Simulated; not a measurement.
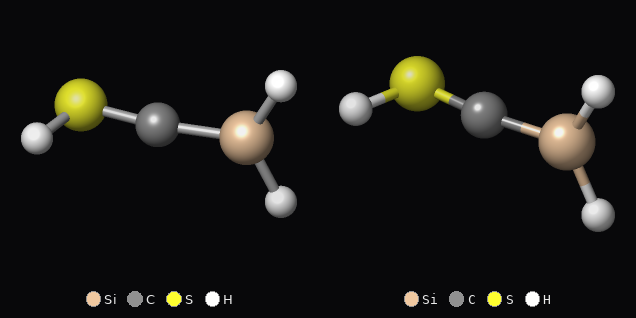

(Drawn from a calculation with the program.)

Two views of one molecule.

State: charge +1, singlet.

### Count the atoms of each element.

CH₃SSi⁺, 6 atoms: 1 carbon, 3 hydrogen, 1 sulfur and 1 silicon.

### Count the bonded pairs by element.

2 Si–H, 1 C–Si, 1 C–S, 1 S–H. Sticks follow a distance rule.

Cost: the PBE0-D4/def2-TZVP run behind this (6 atoms in its input) needed 11 s (wall time) on 2 threads of Arm Neoverse V2. The host was shared, so the time is rough. The program was a development build.
